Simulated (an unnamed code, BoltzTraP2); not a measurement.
# Strain and the band edges of MgSnO2 (invented, alpha-NaFeO2 type)

Aim: how do the band edges of MgSnO2 (invented, alpha-NaFeO2 type) move and split under small strains? The cell was relaxed beforehand at this level; its volume lies 12.2 % over that of the starting entry.

Calculated with the unnamed code; DFT PBEsol, scalar-relativistic, plane waves, PAW.

## (1) Starting point

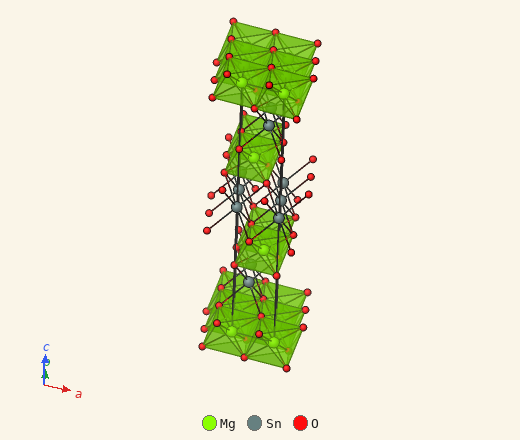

The cell as given, slightly off an axis (magnesium green, tin teal, oxygen red). 1×2×1 cells are drawn. This picture shows the conventional cell, with its axes. Some periodic images of atoms are drawn too.

## (2) Tighter thresholds

The runs that follow take small differences, which need a base closer to rest than an ordinary relaxation gives.

input.yaml

```yaml
crystal:
  lattice:
    - [1.5964987766, 0.9217389984, 5.6750353406]
    - [-1.5964987766, 0.9217389984, 5.6750353406]
    - [0.0, -1.8434779969, 5.6750353405]
  atoms:
    - { symbol: Mg, position: [1.0, 0.0, 0.0] }
    - { symbol: Sn, position: [0.5, 0.5, 0.5] }
    - { symbol: O, position: [0.267295374, 0.267295374, 0.267295374] }
    - { symbol: O, position: [0.732704626, 0.732704626, 0.732704626] }
kpoints:
  mp_grid: { grid: [15, 15, 15] }
hamiltonian:
  xc: pbesol
scf:
  occupations: { method: gaussian, width: 0.01 }
output:
  forces: true
  stress: true
  eigenvalues: true
relax:
  adjacent_minimum: "off"
  f_tol: 0.001
  max_steps: 60
  cell: { stress_tol: 0.01 }
```

Launch:

```sh
$ dft run input.yaml --threads 2 --pin off --max-ram 5120MiB --backend cpu --events-out ev --progress --plain --runs-dir out
```

Numbers of over 12 decimals in the logs are rounded to 6 here.

The program printed:

```text
[...]
cell:  # Å, volume = 50.1139 Å³
    - [1.596580, 0.921786, 5.675267]
    - [-1.596580, 0.921786, 5.675267]
    - [0, -1.843571, 5.675267]
  atoms:
    - { symbol: Mg, position: [1.0, 0.0, -5.551115123125783e-17] }
    - { symbol: Sn, position: [0.5, 0.5, 0.500000] }
    - { symbol: O, position: [0.267282, 0.267282, 0.267282] }
    - { symbol: O, position: [0.732718, 0.732718, 0.732718] }
[key lines of the parts left out:]
SCF converged after 10 iterations
Free energy (F): -8985.105138 eV
Fermi energy:    10.576104 eV
P = ⅓ Tr σ = 0.0013 GPa (0.013 kbar)
```

It took 50 s on 2 threads of Arm Neoverse V2, shared host; peak memory 0.58 GiB; 98 s of CPU time.

Little changed from the start: no atom moved by 0.005 Å and no cell edge by 0.1 %.

Numbers from this step:

```
free energy                         : -8985.1051 eV
pressure                            : 0.001301 GPa
energy per atom                     : -2246.2763 eV
volume per atom                     : 12.53 Å³
VBM k                               : 0.4667, 0.4667, -0.4667
CBM k                               : 0, 0.4667, 0.4667
gap on the ground-state mesh        : 0.1654 eV
direct gap on the ground-state mesh : 1.347 eV
```

## (3) Curvature at the band edges

The curvature is taken from levels at small steps around each extremum, in 13 directions and at two step lengths.

input.yaml

```yaml
crystal:
  lattice:
    - [1.5965796952, 0.9217857167, 5.6752672507]
    - [-1.5965796952, 0.9217857167, 5.6752672507]
    - [0.0, -1.8435714337, 5.6752672506]
  atoms:
    - { symbol: Mg, position: [1.0, 0.0, 0.0] }
    - { symbol: Sn, position: [0.5, 0.5, 0.5] }
    - { symbol: O, position: [0.2672818626, 0.2672818626, 0.2672818626] }
    - { symbol: O, position: [0.7327181374, 0.7327181374, 0.7327181374] }
kpoints:
  mp_grid: { grid: [15, 15, 15] }
hamiltonian:
  xc: pbesol
scf:
  occupations: { method: gaussian, width: 0.01 }
  n_extra_bands: 10
output:
  eigenvalues: true
  eigenstates:
    kpoints:
      - [0.0, -0.5, -0.5]
      - [0.002032828, -0.502032828, -0.5]
      - [0.001173654, -0.498826346, -0.502347308]
      - [0.007225975, -0.492774025, -0.492774025]
      - [0.002267325, -0.500607528, -0.501659797]
      - [0.000607528, -0.502267325, -0.498340203]
      - [0.006546962, -0.496327891, -0.494890464]
      - [-0.003672109, -0.506546962, -0.505109536]
      [... 151 more points cut here ...]
checkpoint:
  read: start.run
  write: ck
  compress: false
  write_wavefunctions: false
  write_every: 100000
```

The program printed:

```text
Warning: checkpoint.read: basis.xc_grid differs: saved 2, current 1 (points along each axis for each point of the dense box; where the key is left out runs that use forces, runs that use the stress, dielectric runs by a finite field, finite-displacement phonons, runs of phonons.displacement_patterns under a GGA or a meta-GGA, phonons by method: dfpt, dielectric runs by the response, runs on support functions, runs on [...]
[...]
--- Band table (eV; the first three rows and the last of 344) ---
  k-point 0: bands = [... 14 lower, 8.1725, 8.1725, 8.5088, 8.5088, 13.1858, 16.7103, 18.9863, 18.9863, ... 6 higher]
  k-point 1: bands = [... 14 lower, 8.1438, 8.1874, 8.4811, 8.8594, 13.3196, 16.7974, 18.2990, 18.8356, ... 6 higher]
  k-point 2: bands = [... 14 lower, 8.0647, 8.1741, 8.4005, 9.3092, 13.6682, 16.7350, 17.1827, 18.4487, ... 6 higher]
  k-point 343: bands = [... 14 lower, 8.0507, 8.3366, 8.5756, 10.4934, 12.1094, 17.3987, 18.4955, 18.9744, ... 6 higher]
[key lines of the parts left out:]
SCF converged after 6 iterations
Free energy (F): -8985.105144 eV
Fermi energy:    10.576107 eV
```

Run time: 11 s. Hardware: 2 threads; peak memory 0.58 GiB.

This step gave:

- gap: 0.0856 eV
- least direct gap at the extrema: 1.279 eV

Principal masses from central differences at 0.008 and 0.03 1/Å; none where several bands meet, where no mass tensor could be fitted or where the gap at the point is too small for a parabola. Band extrema:

```
      band       point    k1      k2       k3  valleys in the zone  degeneracy  E - E_VBM (eV)  direct gap there (eV)  m1 (m_e)  m2 (m_e)  m3 (m_e)  DOS mass of one valley (m_e)  conductivity mass (m_e)  non-parabolicity (1/eV)
conduction           F     0    -0.5     -0.5                    3           1          0.0856                   1.58     0.253     0.483     0.582                         0.414                    0.387                        -
   valence           T  -0.5    -0.5     -0.5                    1           1               0                  1.279      0.14      2.89      2.93                          1.06                    0.382                        -
   valence  Γ-S_0 0.76     0  0.2606  -0.2604                    6           1         -0.0653                  1.477      0.47     0.728       5.1                           1.2                    0.812                        -
```

The refined gap is 0.086 eV, 80 meV under the value on the ground-state mesh, which misses an extremum.

## (4) Strained cell: uniform, +0.5 %

Uniform scaling of the cell gives the volume potentials and the stiffness against it.

The cell differs from the one that the last finished run ended in (a 5.967 → 5.997 Å, b 5.967 → 5.997 Å, c 5.967 → 5.997 Å).

input.yaml

```yaml
crystal:
  lattice:
    - [1.6045625936, 0.9263946452, 5.7036435869]
    - [-1.6045625936, 0.9263946452, 5.7036435869]
    - [0.0, -1.8527892908, 5.7036435869]
  atoms:
    - { symbol: Mg, position: [1.0, 0.0, 0.0] }
    - { symbol: Sn, position: [0.5, 0.5, 0.5] }
    - { symbol: O, position: [0.2672818626, 0.2672818626, 0.2672818626] }
    - { symbol: O, position: [0.7327181374, 0.7327181374, 0.7327181374] }
kpoints:
  mp_grid: { grid: [12, 12, 12] }
hamiltonian:
  xc: pbesol
scf:
  occupations: { method: gaussian, width: 0.01 }
  n_extra_bands: 7
output:
  forces: true
  stress: true
  eigenvalues: true
  eigenstates:
    kpoints: [[0.0, 0.5, 0.5], [0.5, 0.0, 0.5], [0.5, 0.5, 0.0], [0.5, 0.5, 0.5]]
  write_potential: true
  volumetric_format: npy
relax:
  adjacent_minimum: "off"
  f_tol: 0.002
  max_steps: 30
```

The program printed:

```text
[...]
--- Relaxed structure (3 steps of the walk, 3 accepted, 0 SCFs on fresh bases) ---
  F+E_penalty+E_count = -8985.10094872 eV   max|allowed force component| = 3.490e-6 eV/Å
  atoms:
    - { symbol: Mg, position: [1.0, 0.0, 0.0] }
    - { symbol: Sn, position: [0.500000, 0.500000, 0.5] }
    - { symbol: O, position: [0.267129, 0.267129, 0.267129] }
    - { symbol: O, position: [0.732871, 0.732871, 0.732871] }
[key lines of the parts left out:]
SCF converged after 7 iterations
Free energy (F): -8985.100949 eV
Fermi energy:    10.336959 eV
P = ⅓ Tr σ = -1.7687 GPa (-17.687 kbar)
```

Elapsed: 16 s, on 2 threads; peak memory 0.47 GiB; 31 s of CPU time.

Hardly anything moved in the relaxation; the energy changed by under 0.2 meV an atom.

From the run's Fermi level; bands 1 to 18 are filled. Levels at the listed points:

```
 k1   k2   k3  band 16 (eV)  band 17 (eV)  band 18 (eV)  band 19 (eV)  band 20 (eV)  band 21 (eV)
  0  0.5  0.5        -2.589        -2.295        -1.556        0.0587         5.392         5.757
0.5    0  0.5        -2.589        -2.295        -1.556        0.0587         5.392         5.757
0.5  0.5    0        -2.589        -2.295        -1.556        0.0587         5.392         5.757
0.5  0.5  0.5        -1.935        -1.935       -0.0578         1.188         6.703         8.453
```

The pressure is -1.77 GPa.

## (5) Strained cell: uniform, -0.5 %

The opposite sign, so that central differences cancel the even orders.

The cell differs from the one that the last finished run ended in (a 5.997 → 5.937 Å, b 5.997 → 5.937 Å, c 5.997 → 5.937 Å).

input.yaml, as its differences from that of step 4:

```diff
@@ -2,5 +2,5 @@
   lattice:
-    - [1.6045625936, 0.9263946452, 5.7036435869]
-    - [-1.6045625936, 0.9263946452, 5.7036435869]
-    - [0.0, -1.8527892908, 5.7036435869]
+    - [1.5885967967, 0.9171767881, 5.6468909144]
+    - [-1.5885967967, 0.9171767881, 5.6468909144]
+    - [0.0, -1.8343535765, 5.6468909144]
   atoms:
```

The program printed:

```text
[...]
Crystal: 4 atoms, lattice volume = 49.366 Å³
Basis set: ecut = 420 eV, 973 PW (Γ), FFT grids on a1−a2, a2, −a2+a3, exchange–correlation on 48×80×48 points (8 copies of the dense FFT grid, shifted against one another)
Bands: 25, of which v1, the nominal top of the filled ones, is band 18 counted from 1 (17 counted from 0)
Symmetry: 12 space group operations
[...]
--- Relaxed structure (3 steps of the walk, 3 accepted, 0 SCFs on fresh bases) ---
  F+E_penalty+E_count = -8985.10077484 eV   max|allowed force component| = 5.115e-6 eV/Å
  atoms:
    - { symbol: Mg, position: [1.0, 0.0, -5.551115123125783e-17] }
    - { symbol: Sn, position: [0.5, 0.5, 0.500000] }
    - { symbol: O, position: [0.267435, 0.267435, 0.267435] }
    - { symbol: O, position: [0.732565, 0.732565, 0.732565] }
[key lines of the parts left out:]
SCF converged after 7 iterations
Free energy (F): -8985.100775 eV
Fermi energy:    10.800353 eV
P = ⅓ Tr σ = 1.8953 GPa (18.953 kbar)
```

Run time: 15 s. Hardware: 2 threads; peak memory 0.47 GiB.

No atom moved by 0.005 Å in the relaxation.

From the run's Fermi level; bands 1 to 18 are filled. Levels at the listed points:

```
 k1   k2   k3  band 16 (eV)  band 17 (eV)  band 18 (eV)  band 19 (eV)  band 20 (eV)  band 21 (eV)
  0  0.5  0.5        -2.665         -2.38        -1.516        0.0281         5.523         5.889
0.5    0  0.5        -2.665         -2.38        -1.516        0.0281         5.523         5.889
0.5  0.5    0        -2.665         -2.38        -1.516        0.0281         5.523         5.889
0.5  0.5  0.5        -2.002        -2.002       -0.0261         1.287         6.777         8.693
```

The pressure is 1.90 GPa.

## (6) Strained cell: along x, +0.5 %

A stretch along x gives the potentials and stresses for that axis.

input.yaml, as its differences from that of step 5:

```diff
@@ -2,5 +2,5 @@
   lattice:
-    - [1.5885967967, 0.9171767881, 5.6468909144]
-    - [-1.5885967967, 0.9171767881, 5.6468909144]
-    - [0.0, -1.8343535765, 5.6468909144]
+    - [1.6045625936, 0.9217857167, 5.6752672507]
+    - [-1.6045625936, 0.9217857167, 5.6752672507]
+    - [0.0, -1.8435714337, 5.6752672506]
   atoms:
```

The program printed:

```text
[...]
Crystal: 4 atoms, lattice volume = 50.364 Å³
Basis set: ecut = 420 eV, 1003 PW (Γ), FFT grids on a1−a2, a2, −a2+a3, exchange–correlation on 48×80×48 points (8 copies of the dense FFT grid, shifted against one another)
Bands: 25, of which v1, the nominal top of the filled ones, is band 18 counted from 1 (17 counted from 0)
Symmetry: 4 space group operations
[...]
--- Relaxed structure (4 steps of the walk, 4 accepted, 0 SCFs on fresh bases) ---
  F+E_penalty+E_count = -8985.10444004 eV   max|allowed force component| = 5.548e-5 eV/Å
  atoms:
    - { symbol: Mg, position: [1.0, -5.551115123125783e-17, 0.0] }
    - { symbol: Sn, position: [0.500000, 0.500000, 0.5] }
    - { symbol: O, position: [0.266814, 0.266814, 0.268091] }
    - { symbol: O, position: [0.733186, 0.733186, 0.731909] }
[key lines of the parts left out:]
SCF converged after 6 iterations
Free energy (F): -8985.104440 eV
Fermi energy:    10.498875 eV
P = ⅓ Tr σ = -0.5392 GPa (-5.392 kbar)
```

Elapsed: 47 s, on 2 threads; peak memory 0.69 GiB; 93 s of CPU time.

Hardly anything moved in the relaxation; the energy changed by under 0.2 meV an atom.

From the run's Fermi level; bands 1 to 18 are filled. Levels at the listed points:

```
 k1   k2   k3  band 16 (eV)  band 17 (eV)  band 18 (eV)  band 19 (eV)  band 20 (eV)  band 21 (eV)
  0  0.5  0.5        -2.614        -2.329        -1.552        0.0608         5.429         5.825
0.5    0  0.5        -2.614        -2.329        -1.552        0.0608         5.429         5.825
0.5  0.5    0        -2.623        -2.348         -1.53        0.0475         5.414         5.724
0.5  0.5  0.5        -1.979        -1.968       -0.0475         1.204         6.718         8.464
```

## (7) Strained cell: along x, -0.5 %

The same strain reversed: the difference of the two runs gives the linear term.

input.yaml, as its differences from that of step 6:

```diff
@@ -2,4 +2,4 @@
   lattice:
-    - [1.6045625936, 0.9217857167, 5.6752672507]
-    - [-1.6045625936, 0.9217857167, 5.6752672507]
+    - [1.5885967967, 0.9217857167, 5.6752672507]
+    - [-1.5885967967, 0.9217857167, 5.6752672507]
     - [0.0, -1.8435714337, 5.6752672506]
```

The program printed:

```text
[...]
Crystal: 4 atoms, lattice volume = 49.863 Å³
Basis set: ecut = 420 eV, 987 PW (Γ), FFT grids on a1−a2, a2, −a2+a3, exchange–correlation on 48×80×48 points (8 copies of the dense FFT grid, shifted against one another)
Bands: 25, of which v1, the nominal top of the filled ones, is band 18 counted from 1 (17 counted from 0)
Symmetry: 4 space group operations
[...]
--- Relaxed structure (4 steps of the walk, 4 accepted, 0 SCFs on fresh bases) ---
  F+E_penalty+E_count = -8985.10442485 eV   max|allowed force component| = 6.981e-5 eV/Å
  atoms:
    - { symbol: Mg, position: [1.000000, 5.551115123125783e-17, -5.551115123125783e-17] }
    - { symbol: Sn, position: [0.5, 0.5, 0.500000] }
    - { symbol: O, position: [0.267734, 0.267734, 0.266496] }
    - { symbol: O, position: [0.732266, 0.732266, 0.733504] }
[key lines of the parts left out:]
SCF converged after 6 iterations
Free energy (F): -8985.104425 eV
Fermi energy:    10.628611 eV
P = ⅓ Tr σ = 0.5579 GPa (5.579 kbar)
```

Wall time 47 s (2 threads); peak memory 0.69 GiB.

No atom moved by 0.005 Å in the relaxation.

From the run's Fermi level; bands 1 to 18 are filled. Levels at the listed points:

```
 k1   k2   k3  band 16 (eV)  band 17 (eV)  band 18 (eV)  band 19 (eV)  band 20 (eV)  band 21 (eV)
  0  0.5  0.5        -2.634        -2.339        -1.515        0.0322         5.492         5.826
0.5    0  0.5        -2.634        -2.339        -1.515        0.0322         5.492         5.826
0.5  0.5    0        -2.624        -2.319        -1.537        0.0451         5.506         5.929
0.5  0.5  0.5        -1.964        -1.952       -0.0311         1.276         6.768         8.612
```

## (8) Strained cell: along z, +0.5 %

A stretch along z gives the potentials and stresses for that axis.

input.yaml, as its differences from that of step 7:

```diff
@@ -2,5 +2,5 @@
   lattice:
-    - [1.5885967967, 0.9217857167, 5.6752672507]
-    - [-1.5885967967, 0.9217857167, 5.6752672507]
-    - [0.0, -1.8435714337, 5.6752672506]
+    - [1.5965796952, 0.9217857167, 5.7036435869]
+    - [-1.5965796952, 0.9217857167, 5.7036435869]
+    - [0.0, -1.8435714337, 5.7036435869]
   atoms:
```

The program printed:

```text
[...]
Crystal: 4 atoms, lattice volume = 50.364 Å³
Basis set: ecut = 420 eV, 1003 PW (Γ), FFT grids on a1−a2, a2, −a2+a3, exchange–correlation on 48×90×48 points (8 copies of the dense FFT grid, shifted against one another)
Bands: 25, of which v1, the nominal top of the filled ones, is band 18 counted from 1 (17 counted from 0)
Symmetry: 12 space group operations
[...]
--- Relaxed structure (2 steps of the walk, 2 accepted, 0 SCFs on fresh bases) ---
  F+E_penalty+E_count = -8985.10407524 eV   max|allowed force component| = 1.434e-3 eV/Å
  atoms:
    - { symbol: Mg, position: [1.0, 0.0, 0.0] }
    - { symbol: Sn, position: [0.5, 0.5, 0.500000] }
    - { symbol: O, position: [0.267217, 0.267217, 0.267217] }
    - { symbol: O, position: [0.732783, 0.732783, 0.732783] }
[key lines of the parts left out:]
SCF converged after 6 iterations
Free energy (F): -8985.104075 eV
Fermi energy:    10.462496 eV
P = ⅓ Tr σ = -0.7242 GPa (-7.242 kbar)
```

It took 11 s on 2 threads; peak memory 0.47 GiB.

From the run's Fermi level; bands 1 to 18 are filled. Levels at the listed points:

```
 k1   k2   k3  band 16 (eV)  band 17 (eV)  band 18 (eV)  band 19 (eV)  band 20 (eV)  band 21 (eV)
  0  0.5  0.5        -2.601        -2.289        -1.532        0.0406         5.466         5.827
0.5    0  0.5        -2.601        -2.289        -1.532        0.0406         5.466         5.827
0.5  0.5    0        -2.601        -2.289        -1.532        0.0406         5.466         5.827
0.5  0.5  0.5        -1.917        -1.917       -0.0393         1.261         6.755         8.604
```

(Part 1 of 2 ends here.)

[Launcher and loader lines and one remark on files are left out of these logs.]

[Logs are printed without paths, hosts, clocks, repeated set-up lines and the standing remarks that a program may print on its own settings, such as how far it seeks lower states.]

[Hosts, paths, dates, database ids (printed as entryN), source tags and the programs' standing remarks are cut or masked in the printed files.]
